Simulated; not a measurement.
## Simulated STM of Au(111)-(2x1)-K surface alloy

What would an STM show on Au(111)-(2x1)-K surface alloy at several biases?

Main program and level: unnamed code; plane-wave DFT, PBE-D3(BJ), built-in PAW, in the first sound run; inputs show where later runs differ.

### Step 1. The structure

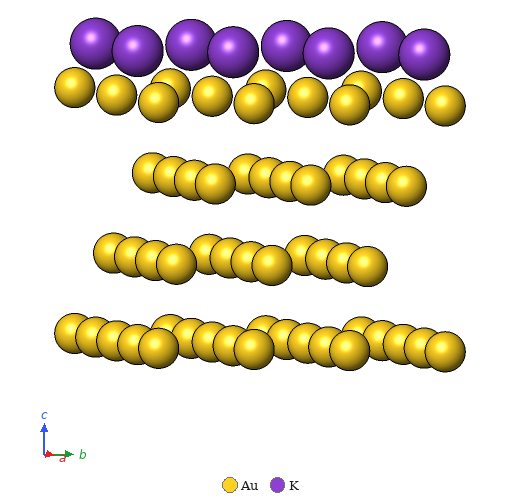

The cell as given, from the side, with the c axis up (gold yellow, potassium purple). 2×3×1 cells are drawn. Some periodic images of atoms are drawn too.

The cell holds 8 atoms: 7 Au and 1 K. Cell: a = 5.770 Å, b = 2.885 Å, c = 25.439 Å, α = 90.0°, β = 90.0°, γ = 60.0°. Vacuum lies along c.

Structure file:

```cif
data_structure
_symmetry_space_group_name_H-M 'P 1'
_symmetry_Int_Tables_number 1
_cell_length_a 5.7700
_cell_length_b 2.8850
_cell_length_c 25.4388
_cell_angle_alpha 90.000
_cell_angle_beta 90.000
_cell_angle_gamma 60.000
_cell_volume 366.73
loop_
_atom_site_label
_atom_site_type_symbol
_atom_site_fract_x
_atom_site_fract_y
_atom_site_fract_z
_atom_site_occupancy
Au1 Au 0.00000 0.00000 0.33414 1
Au2 Au 0.50000 0.00000 0.33414 1
Au3 Au 0.16667 0.33333 0.42673 1
Au4 Au 0.66667 0.33333 0.42673 1
Au5 Au 0.33333 0.66667 0.51933 1
Au6 Au 0.83333 0.66667 0.51933 1
Au7 Au 0.00000 0.00000 0.61193 1
K8 K 0.50000 0.00000 0.66586 1
```

### Step 2. Relaxing the slab

The structure is relaxed first, because levels and dipoles at a surface follow the positions of the outer atoms.

Input file input.yaml:

```yaml
crystal:
  lattice:
    - [5.7699913345, 0.0, 0.0]
    - [1.4424978336, 2.4984795376, 0.0]
    - [0.0, 0.0, 25.4387672949]
  atoms:
    - { symbol: Au, position: [0.0, 0.0, 0.3341356875] }
    - { symbol: Au, position: [0.5, 0.0, 0.3341356875] }
    - { symbol: Au, position: [0.16666667, 0.33333333, 0.4267340855] }
    - { symbol: Au, position: [0.66666667, 0.33333333, 0.4267340855] }
    - { symbol: Au, position: [0.33333333, 0.66666667, 0.5193324835] }
    - { symbol: Au, position: [0.83333333, 0.66666667, 0.5193324835] }
    - { symbol: Au, position: [0.0, 0.0, 0.6119308815] }
    - { symbol: K, position: [0.5, 0.0, 0.6658643125] }
kpoints:
  mp_grid: { grid: [6, 11, 1] }
hamiltonian:
  xc: pbe
  dispersion: d3bj
scf:
  occupations: { method: fermi_dirac, width: 0.1 }
  convergence: { dr2_threshold: 1.0e-08 }
efield:
  axis: 3
  dipole_correction: true
  ramp_position: 0.97
  ramp_width: 0.06
relax:
  f_tol: 0.015
  max_steps: 90
  constraints: [{ sites: [0, 1, 2, 3] }]
output:
  write_potential: true
  write_density: true
  volumetric_format: npy
```

Launch:

```sh
$ dft run input.yaml --threads 4 --pin off --max-ram 6144MiB --backend cpu --events-out ev --progress --plain --runs-dir out
```

Numbers of over 12 decimals in the logs are rounded to 6 here.

The log of the run:

```text
Warning: crystal.symmetry: narrowed to the stabiliser of the k-point mesh — unitary ops 2 → 1; excluded 1 operation that carries a point of the 6×11×1 mesh (shift [0, 0, 0]) off the mesh (the run samples exactly the mesh kpoints.mp_grid names, as under crystal.symmetry.detect: false, and its converged state has the mesh's symmetry, not the crystal's; ε∞, the Born charges and the force constants of a linear response (`dielectric:` by the response, `phonons.method: dfpt`) are averaged over those of the crystal's operations that the state keeps within a tolerance, where `mesh_tensors`, `unaveraged_element` or `gamma_mean_max_change_ev_ang2` stands beside them; [rest of the remark cut]
Engine: dft, aarch64-unknown-linux-gnu
Pseudopotentials: kind: paw
Pseudopotential: Au, paw, valence charge 19, recommended cutoff 420 eV (normal), Au.paw
Pseudopotential: K, paw, valence charge 9, recommended cutoff 420 eV (normal), K.paw
Functional definition: PBE
  parameter kappa = 0.804
  parameter beta = 0.066725
  exchange = pbe_x(kappa = kappa, mu = beta*pi^2/3)
  correlation = pbe_c(beta = beta)
Crystal: 8 atoms, lattice volume = 366.730 Å³
Basis set: ecut = 420 eV, 7209 PW (Γ), exchange–correlation on 80×40×360 points (8 copies of the dense FFT grid, shifted against one another)
Bands: 86, of which v1, the nominal top of the filled ones, is band 71 counted from 1 (70 counted from 0)
Symmetry: 1 space group operations
k-points: 34 of 66 (time reversal used)
Non-local potential: Au, projectors of the file, l = 0: 3, l = 1: 2, l = 2: 2, l = 3: 1
Non-local potential: K, projectors of the file, l = 0: 3, l = 1: 2, l = 2: 2
PAW form: soft (Blöchl's): semilocal exchange-correlation on the pseudo side does not see the compensation charge
PAW one-centre angular grid: Au, 590 points (default); XC on 64 Gauss nodes
PAW one-centre angular grid: K, 110 points (default); XC on 64 Gauss nodes
Initial density: superposition of atomic densities (neutral atoms: chi_scale 0, normalization atom), corrected by the library's trained network
Initial wavefunctions: pseudopotential atomic-orbital guess
Functional: x = pbe(κ = 0.804, μ = 0.219515), c = pbe(β = 0.066725)
SCF iter   1: F=—  HF=-93585.965271 eV  |F-HF|=—  |Δ(HF+E_count)|=         —  Δρ=2.87e-3  dr2=8.78e-1  ethr=1.77e-3  p=0.128 e·Å  D=6.31e-2 V/Å  ΔV_dip=-1.61 eV  dr2_dipole=7.65e-1  V_vac-E_F(+/−)=3.07/4.67 eV  ⟨swp⟩=8.4  Hψ=12886  notcnv=0  defer=65
efield: sawtooth ramp at fractional position 0.9700 (set: `efield.ramp_position`, or a place that a band, a saddle search or an elastic batch's reference lends), width 0.0600; the density the first Hamiltonian is built on has a dipole p = 0.128 e·Å; the dipole correction subtracts the counter field D = 6.31e-2 V/Å, which shifts the + side's vacuum level by -1.61 eV against the − side's; the planar-averaged density in the ramp window peaks in size at 2.7e-5 e/Å³
preconditioner: auto → LDOS  [metal: Δε(μ)=0.023 eV  Ē_g=8.757 eV  σ=0.100 eV  W_gap=0.06  n_scr=62 (ndim 8)  ℏωp=17.8 eV  f_vac=0.557  D(μ)=2.19/eV (n_scr^D=8)  β→1.0]
SCF iter   2: F=—  HF=-93585.953340 eV  |F-HF|=—  |Δ(HF+E_count)|=   1.19e-2  Δρ=3.14e-3  dr2=4.65e-1  ethr=6.18e-4  p=0.316 e·Å  D=1.56e-1 V/Å  ΔV_dip=-3.96 eV  dr2_dipole=3.64e-1  V_vac-E_F(+/−)=1.43/5.39 eV  ⟨swp⟩=2.7  Hψ=4279  notcnv=0  defer=163
SCF iter   3: F=—  HF=-93585.913380 eV  |F-HF|=—  |Δ(HF+E_count)|=   4.00e-2  Δρ=5.33e-4  dr2=3.56e-3  ethr=3.28e-4  p=0.247 e·Å  D=1.22e-1 V/Å  ΔV_dip=-3.10 eV  dr2_dipole=2.31e-3  V_vac-E_F(+/−)=2.06/5.16 eV  ⟨swp⟩=2.1  Hψ=4581  notcnv=0  defer=160
SCF iter   4: F=—  HF=-93585.913423 eV  |F-HF|=—  |Δ(HF+E_count)|=   4.28e-5  Δρ=2.46e-4  dr2=6.69e-4  ethr=2.50e-6  p=0.259 e·Å  D=1.28e-1 V/Å  ΔV_dip=-3.25 eV  dr2_dipole=2.95e-4  V_vac-E_F(+/−)=1.92/5.17 eV  ⟨swp⟩=2.1  Hψ=4670  notcnv=0  defer=154
SCF iter   5: F=—  HF=-93585.913411 eV  |F-HF|=—  |Δ(HF+E_count)|=   1.21e-5  Δρ=1.19e-4  dr2=1.81e-4  ethr=4.71e-7  p=0.264 e·Å  D=1.30e-1 V/Å  ΔV_dip=-3.32 eV  dr2_dipole=9.97e-7  V_vac-E_F(+/−)=1.87/5.19 eV  ⟨swp⟩=2.0  Hψ=4177  notcnv=0  defer=154
SCF iter   6: F=—  HF=-93585.913425 eV  |F-HF|=—  |Δ(HF+E_count)|=   1.41e-5  Δρ=4.89e-5  dr2=3.07e-5  ethr=1.27e-7  p=0.266 e·Å  D=1.31e-1 V/Å  ΔV_dip=-3.34 eV  dr2_dipole=2.28e-6  V_vac-E_F(+/−)=1.84/5.18 eV  ⟨swp⟩=2.0  Hψ=4157  notcnv=0  defer=154
SCF iter   7: F=—  HF=-93585.913433 eV  |F-HF|=—  |Δ(HF+E_count)|=   7.95e-6  Δρ=1.90e-5  dr2=7.67e-6  ethr=2.16e-8  p=0.268 e·Å  D=1.32e-1 V/Å  ΔV_dip=-3.36 eV  dr2_dipole=3.38e-6  V_vac-E_F(+/−)=1.82/5.18 eV  ⟨swp⟩=2.3  Hψ=4232  notcnv=0  defer=154
SCF iter   8: F=—  HF=-93585.913395 eV  |F-HF|=—  |Δ(HF+E_count)|=   3.72e-5  Δρ=7.29e-6  dr2=5.34e-7  ethr=5.40e-9  p=0.269 e·Å  D=1.33e-1 V/Å  ΔV_dip=-3.37 eV  dr2_dipole=8.00e-8  V_vac-E_F(+/−)=1.81/5.18 eV  ⟨swp⟩=2.2  Hψ=4282  notcnv=0  defer=154
SCF iter   9: F=—  HF=-93585.913396 eV  |F-HF|=—  |Δ(HF+E_count)|=   3.34e-7  Δρ=2.61e-6  dr2=4.60e-8  ethr=3.76e-10  p=0.269 e·Å  D=1.33e-1 V/Å  ΔV_dip=-3.37 eV  dr2_dipole=1.35e-9  V_vac-E_F(+/−)=1.81/5.18 eV  ⟨swp⟩=2.4  Hψ=4268  notcnv=0  defer=154
SCF iter  10: F=-93585.913396 eV  HF=-93585.913396 eV  |F-HF|=4.74e-9  |Δ(HF+E_count)|=   5.20e-8  Δρ=1.06e-6  dr2=9.58e-9  ethr=7.04e-12  p=0.269 e·Å  D=1.33e-1 V/Å  ΔV_dip=-3.37 eV  dr2_dipole=1.89e-9  V_vac-E_F(+/−)=1.81/5.18 eV  ⟨swp⟩=10.6  Hψ=20736  notcnv=0
SCF 1 converged in 10 iterations: F = -93585.913396 eV  dr2 = 9.58e-9
  greatest PAW one-centre occupation: 1.000 electrons in one spin orbital (limit 2), on the Au atom at site 5 (counted from 0), in its partial waves of l = 0
relax step   1: F+E_penalty+E_count = -93585.91339574 eV  Δ(F+E_penalty+E_count) = +0.000e0 eV  max|allowed force component| = 3.611e-1 eV/Å  Δτ_max = 0.0000 Å  (10 SCF iters, accepted)
Initial density: handed on by an earlier stage of this run
Initial wavefunctions: those handed on with the density
iter 1 solved again at ethr=2.86e-5 eV; its pass at ethr=3.10e-3 eV (dr2=4.07e-2 eV) is discarded
SCF iter   1: F=—  HF=-93585.928845 eV  |F-HF|=—  |Δ(HF+E_count)|=         —  Δρ=3.90e-3  dr2=3.91e-2  ethr=2.86e-5  p=0.269 e·Å  D=1.33e-1 V/Å  ΔV_dip=-3.37 eV  dr2_dipole=2.88e-4  V_vac-E_F(+/−)=1.84/5.22 eV  ⟨swp⟩=2.0  Hψ=12389  notcnv=0  defer=136
[...]
SCF iter   7: F=—  HF=-93585.958946 eV  |F-HF|=—  |Δ(HF+E_count)|=   6.45e-5  Δρ=4.89e-6  dr2=1.85e-7  ethr=2.47e-9  p=0.269 e·Å  D=1.33e-1 V/Å  ΔV_dip=-3.38 eV  dr2_dipole=6.41e-8  V_vac-E_F(+/−)=1.81/5.18 eV  ⟨swp⟩=2.0  Hψ=4267  notcnv=0  defer=150
SCF iter   8: F=—  HF=-93585.958946 eV  |F-HF|=—  |Δ(HF+E_count)|=   3.45e-9  Δρ=1.75e-6  dr2=2.42e-8  ethr=1.30e-10  p=0.269 e·Å  D=1.33e-1 V/Å  ΔV_dip=-3.37 eV  dr2_dipole=1.98e-9  V_vac-E_F(+/−)=1.81/5.18 eV  ⟨swp⟩=3.1  Hψ=6615  notcnv=0  defer=150
SCF iter   9: F=-93585.958946 eV  HF=-93585.958946 eV  |F-HF|=2.02e-9  |Δ(HF+E_count)|=   8.45e-9  Δρ=6.50e-7  dr2=2.53e-9  ethr=7.04e-12  p=0.269 e·Å  D=1.33e-1 V/Å  ΔV_dip=-3.37 eV  dr2_dipole=3.63e-10  V_vac-E_F(+/−)=1.81/5.18 eV  ⟨swp⟩=9.9  Hψ=19189  notcnv=0
SCF 3 converged in 9 iterations: F = -93585.958946 eV  dr2 = 2.53e-9
relax step   3: F+E_penalty+E_count = -93585.95894608 eV  Δ(F+E_penalty+E_count) = -3.848e-2 eV  max|allowed force component| = 6.601e-2 eV/Å  Δτ_max = 0.1117 Å  (9 SCF iters, accepted)
SCF iter   1: F=—  HF=-93585.960670 eV  |F-HF|=—  |Δ(HF+E_count)|=         —  Δρ=6.18e-4  dr2=1.04e-3  ethr=7.58e-6  p=0.269 e·Å  D=1.33e-1 V/Å  ΔV_dip=-3.37 eV  dr2_dipole=4.03e-5  V_vac-E_F(+/−)=1.81/5.19 eV  ⟨swp⟩=3.1  Hψ=7410  notcnv=0  defer=148
efield: sawtooth ramp at fractional position 0.9700 (set: `efield.ramp_position`, or a place that a band, a saddle search or an elastic batch's reference lends), width 0.0600; the density the first Hamiltonian is built on has a dipole p = 0.269 e·Å; the dipole correction subtracts the counter field D = 1.33e-1 V/Å, which shifts the + side's vacuum level by -3.37 eV against the − side's; the planar-averaged density in the ramp window peaks in size at 2.4e-5 e/Å³
preconditioner: auto → LDOS  [metal: Δε(μ)=0.064 eV  Ē_g=8.616 eV  σ=0.100 eV  W_gap=0.16  n_scr=62 (ndim 8)  ℏωp=17.8 eV  f_vac=0.561  D(μ)=2.31/eV (n_scr^D=8)  β→1.0]
SCF iter   2: F=—  HF=-93585.960624 eV  |F-HF|=—  |Δ(HF+E_count)|=   4.55e-5  Δρ=3.36e-4  dr2=1.65e-3  ethr=7.34e-7  p=0.268 e·Å  D=1.32e-1 V/Å  ΔV_dip=-3.37 eV  dr2_dipole=3.46e-4  V_vac-E_F(+/−)=1.82/5.18 eV  ⟨swp⟩=2.1  Hψ=5396  notcnv=0  defer=148
SCF iter   3: F=—  HF=-93585.960378 eV  |F-HF|=—  |Δ(HF+E_count)|=   2.46e-4  Δρ=7.05e-5  dr2=4.14e-5  ethr=7.34e-7  p=0.268 e·Å  D=1.32e-1 V/Å  ΔV_dip=-3.36 eV  dr2_dipole=2.99e-6  V_vac-E_F(+/−)=1.82/5.18 eV  ⟨swp⟩=2.0  Hψ=4434  notcnv=0  defer=148
SCF iter   4: F=—  HF=-93585.960373 eV  |F-HF|=—  |Δ(HF+E_count)|=   5.41e-6  Δρ=8.15e-5  dr2=5.00e-5  ethr=2.92e-8  p=0.268 e·Å  D=1.32e-1 V/Å  ΔV_dip=-3.37 eV  dr2_dipole=3.78e-8  V_vac-E_F(+/−)=1.82/5.18 eV  ⟨swp⟩=3.0  Hψ=6236  notcnv=0  defer=148
SCF iter   5: F=—  HF=-93585.960355 eV  |F-HF|=—  |Δ(HF+E_count)|=   1.75e-5  Δρ=1.20e-5  dr2=1.18e-6  ethr=2.92e-8  p=0.268 e·Å  D=1.32e-1 V/Å  ΔV_dip=-3.37 eV  dr2_dipole=7.51e-9  V_vac-E_F(+/−)=1.82/5.18 eV  ⟨swp⟩=2.4  Hψ=4299  notcnv=0  defer=148
SCF iter   6: F=—  HF=-93585.960299 eV  |F-HF|=—  |Δ(HF+E_count)|=   5.60e-5  Δρ=4.18e-6  dr2=1.78e-7  ethr=8.34e-10  p=0.268 e·Å  D=1.32e-1 V/Å  ΔV_dip=-3.37 eV  dr2_dipole=5.86e-11  V_vac-E_F(+/−)=1.82/5.18 eV  ⟨swp⟩=2.5  Hψ=4530  notcnv=0  defer=148
SCF iter   7: F=—  HF=-93585.960299 eV  |F-HF|=—  |Δ(HF+E_count)|=   5.44e-9  Δρ=1.37e-6  dr2=1.52e-8  ethr=1.25e-10  p=0.268 e·Å  D=1.32e-1 V/Å  ΔV_dip=-3.37 eV  dr2_dipole=2.24e-9  V_vac-E_F(+/−)=1.82/5.18 eV  ⟨swp⟩=2.3  Hψ=4388  notcnv=0  defer=148
SCF iter   8: F=-93585.960299 eV  HF=-93585.960299 eV  |F-HF|=1.16e-9  |Δ(HF+E_count)|=   1.86e-9  Δρ=5.29e-7  dr2=2.40e-9  ethr=7.04e-12  p=0.268 e·Å  D=1.32e-1 V/Å  ΔV_dip=-3.37 eV  dr2_dipole=4.96e-10  V_vac-E_F(+/−)=1.82/5.18 eV  ⟨swp⟩=9.9  Hψ=19517  notcnv=0
SCF 4 converged in 8 iterations: F = -93585.960299 eV  dr2 = 2.40e-9
relax step   4: F+E_penalty+E_count = -93585.96029904 eV  Δ(F+E_penalty+E_count) = -1.353e-3 eV  max|allowed force component| = 7.889e-3 eV/Å  Δτ_max = 0.0194 Å  (8 SCF iters, accepted)
NSCF: frozen V_eff on 34 k-points
the band table was solved once a step of the walk had ended and its energy, with any forces and stress, was formed, with the checks that follow a solve (14606 applications of the Hamiltonian). They found nothing against the state; the energy, forces and stress were not computed again (output.eigenvalues in the input reference)
WARN: The output density's exchange-correlation potential varies sharply where the density is thin. Do not read a vacuum level from v_tot or v_xc, or from such a field of the output density. On a cell that repeats whose density bears no net charge and no dipole along the vacuum's axis use v_es (v_loc + v_h of the components); under efield.dipole_correction with no amplitude use v_es + v_field, which holds any externa [...]
SCF converged after 8 iterations
Free energy (F): -93585.960299 eV
Harris-Foulkes:  -93585.960299 eV  (|F-HF|=1.16e-9)
Internal energy: -93585.883008 eV  (E = F + TS)
E sigma→0 (E₀):  -93585.921653 eV
Entropy (-TS):   -0.077291 eV (-9.661 meV/atom)
Fermi energy:    5.147198 eV
Dipole field:    D = 0.132377 V/Å  (p = 0.268285 e·Å, saw-weighted, corrected)
Work function:   Φ+ = 1.8152 eV   Φ− = 5.1828 eV
Levels:          The Fermi level and band energies are counted from a zero that moves with the ramp; work functions are not
--- Per-component energies (eV) ---
  E_band       = -3583.030943
  E_kinetic    = 4489.733205
  E_local      = -228969.645151  (includes V_loc(G=0)·N_el)
  E_nonlocal   = 531.654347
  E_hartree    = 112500.580883
  E_xc         = -1730.528142
  E_vxc        = -2090.310732  (∫ρ·V_xc dr)
  E_paw        = -68729.390723  (= ΣΔE_a)
  E_vpaw       = -2561.517922  (= ΣTr[D̂ρ^β])
  E_aug_tail   = 0.010241  (compensation charges beyond the density's cutoff)
  E_efield     = 0.017757  (sawtooth field / dipole correction)
  E_vefield    = 15.902217  (∫n·V_field dr)
  E_ewald      = 88325.413572
  E_disp       = -3.728996  (pairwise vdW)
  E_smearing   = -0.077291  (= −TS)
  E_closure    = -0.000000  (closes the sum)
  Σ components = -93585.960299   (vs F -93585.960299, Δ=0.00e0)
--- Forces (eV/Å), atoms counted from 1 ---
  atom   1  Au    -0.00327912     0.00611956    -0.32082961
  atom   2  Au     0.00006398     0.00135114    -0.28105225
  atom   3  Au     0.00178230    -0.00352438     0.31071187
  atom   4  Au     0.00089569    -0.00342436     0.28832182
  atom   5  Au     0.00505606    -0.00298143     0.00107849
  atom   6  Au    -0.00139649     0.00055749    -0.00378044
  atom   7  Au    -0.00122580     0.00091769     0.00788905
  atom   8  K     -0.00189090     0.00098077    -0.00233494
  max |Σ_I F_I| component: 5.72e-6 eV/Å
--- Band table (eV; the first three rows and the last of 34) ---
  k-point 0: bands = [... 67 lower, 3.3229, 3.4747, 3.6706, 3.7204, 4.9630, 5.2618, 5.9271, 6.2635, ... 11 higher]
  k-point 1: bands = [... 67 lower, 3.1300, 3.1944, 3.4272, 4.1224, 5.1575, 5.5358, 5.9676, 6.2963, ... 11 higher]
  k-point 2: bands = [... 67 lower, 3.1596, 3.2950, 3.4340, 4.8468, 5.1927, 5.8790, 6.4446, 7.1757, ... 11 higher]
  k-point 33: bands = [... 67 lower, 4.4368, 4.8886, 5.9505, 6.1421, 6.7867, 7.4999, 7.9655, 8.1157, ... 11 higher]
--- Relaxed structure (4 steps of the walk, 4 accepted, 0 SCFs on fresh bases) ---
  F+E_penalty+E_count = -93585.96029904 eV   max|allowed force component| = 7.889e-3 eV/Å
  atoms:
    - { symbol: Au, position: [0.0, 0.0, 0.334136] }
    - { symbol: Au, position: [0.5, 0.0, 0.334136] }
    - { symbol: Au, position: [0.16666667, 0.333333, 0.426734] }
    - { symbol: Au, position: [0.66666667, 0.333333, 0.426734] }
    - { symbol: Au, position: [0.339936, 0.659418, 0.522195] }
    - { symbol: Au, position: [0.829792, 0.669897, 0.521041] }
    - { symbol: Au, position: [-0.00325487, 0.00320953, 0.612029] }
    - { symbol: K, position: [0.496920, 0.00288823, 0.658355] }
```

The job ended after 92 s (4 threads of Arm Neoverse V2, shared host; peak memory 1.3 GiB; 6.1 min of CPU time).

Step by step:

```csv
step,energy less that of the first step (eV),largest force component (eV/Å)
1,0.0000,0.3611
2,-0.0071,0.3955
3,-0.0455,0.0660
4,-0.0469,0.0079
```

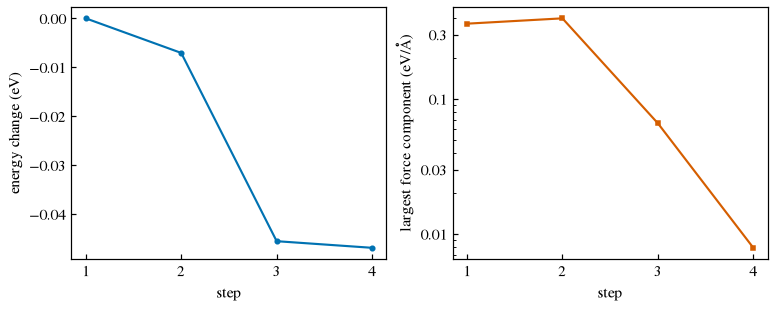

Energy and largest force along the relaxation.

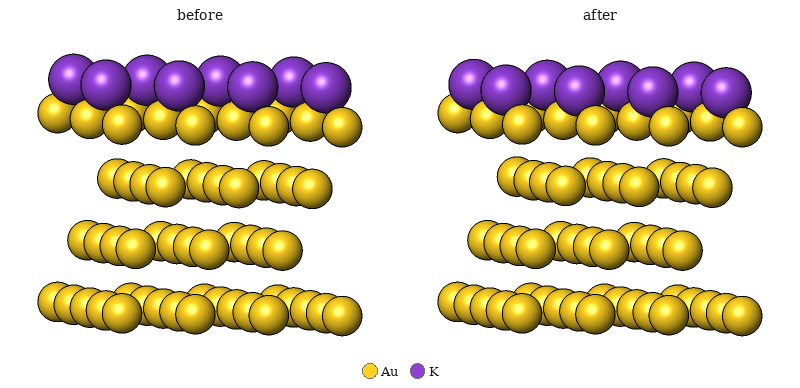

Before and after, at one scale.

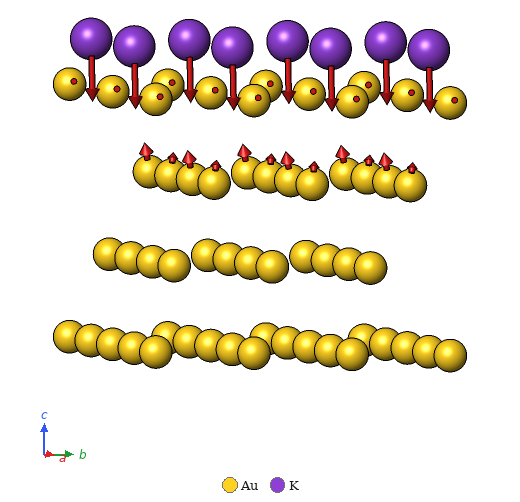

Displacements in the relaxation, exaggerated; the longest in the cell stands for 0.19 Å. 2×3×1 cells are drawn. Some periodic images of atoms are drawn too.

The atoms that moved most (Å):

```csv
atom,dx,dy,dz,length
K8,-0.014,0.007,-0.191,0.192
Au5,0.028,-0.018,0.073,0.080
Au6,-0.016,0.008,0.043,0.047
Au7,-0.014,0.008,0.003,0.016
```

Numbers from this step:

```
energy at zero smearing        : -93585.9217 eV
work function, upper face      : 1.815 eV
work function, lower face      : 5.183 eV
dipole along the normal        : 0.2683 e·Å
step between the vacuum levels : -3.368 eV
```

The relaxation took 4 steps and lowered the energy by 0.047 eV; the largest force on the free atoms ends at 0.0079 eV/Å.

The work function of the upper face is 1.82 eV.

(Continued in part 2 of 3.)

[Logs are printed without paths, hosts, clocks, repeated set-up lines and the standing remarks that a program may print on its own settings, such as how far it seeks lower states.]

[Hosts, paths, dates, database ids (printed as entryN), source tags and the programs' standing remarks are cut or masked in the printed files.]
